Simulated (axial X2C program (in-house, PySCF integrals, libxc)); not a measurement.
OsLi⁻: relativistic diatomic calculation

- system: OsLi⁻, single determinant with M_S = 2 and |Λ| = 0.
- method: PW91, spin-free X2C-1e, Os dyall-acv3z, Li dyall-av3z (cores contracted) (axial X2C program (in-house, PySCF integrals, libxc))

## Input
```
{"zs": [76, 3], "q": -1, "bas": ["dyall-acv3z", "dyall-av3z"], "levels": ["PBE0", "HF", "PW91"], "cc": true, "r0": 2.62, "thr": -2.0, "nmax": 90, "npts": 10, "nst": 2, "ntry": 6}
```

The line is the task of a batch: nuclear charges, charge, bases, the levels to run, a first guess of the distance and further settings. This report covers PW91 without spin-orbit coupling. The log is that of the reference distance 2.664 Å.

Hardware: 1 thread of Intel Xeon (Sapphire Rapids), 10 GiB of memory available, shared host.

The run was one of a batch that the task file lists, launched with:
```bash
python <driver script> task.json out
```

## Output
```
spin-free X2C-1e  PW91
basis functions 238  fitting functions 1129  grid points 5084
iter        total energy     max residual
   1     -17264.950922050     3.68e-01
   2     -17264.953610274     1.50e-02
   3     -17264.932569941     3.96e-02
   4     -17264.956747816     2.92e-03
   5     -17264.956365782     3.82e-03
   6     -17264.957063795     9.97e-05
   7     -17264.957065126     7.65e-05
   8     -17264.957065979     4.23e-05
   9     -17264.957066269     6.72e-06
  10     -17264.957066288     6.76e-06
  11     -17264.957066291     1.46e-06
  12     -17264.957066291     2.03e-07
converged
one-electron -23781.72994441  Coulomb 6820.01488596  exact exchange 0.00000000  xc functional -348.53194931  nuclear repulsion 45.28994148
```

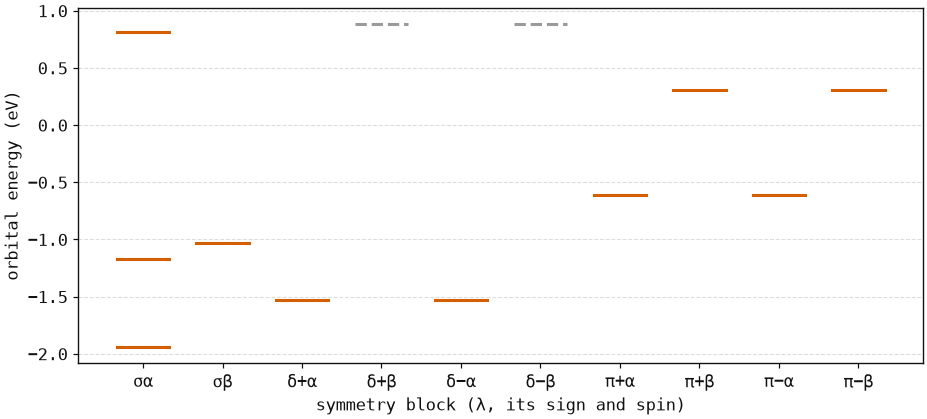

Figure 1. Orbital energies near the frontier at 2.66 Å, filled (solid) and empty (dashed); a label such as π−α means λ = −1 and α spin. The highest filled orbital (σα; 41 % Li s, 34 % Li p) lies at 0.81 eV, the lowest empty one (δ−β; 99 % Os d) at 0.88 eV. A filled level above zero is held only by the finite basis .

## What the run reported

- outcome: not converged in a step after the SCF shown
- largest ⟨S²⟩ along the curve: 6.03
- wall time: 3.3 s

## What went wrong

The SCF whose log is shown converged, but a later step did not. The run therefore gave no full result.
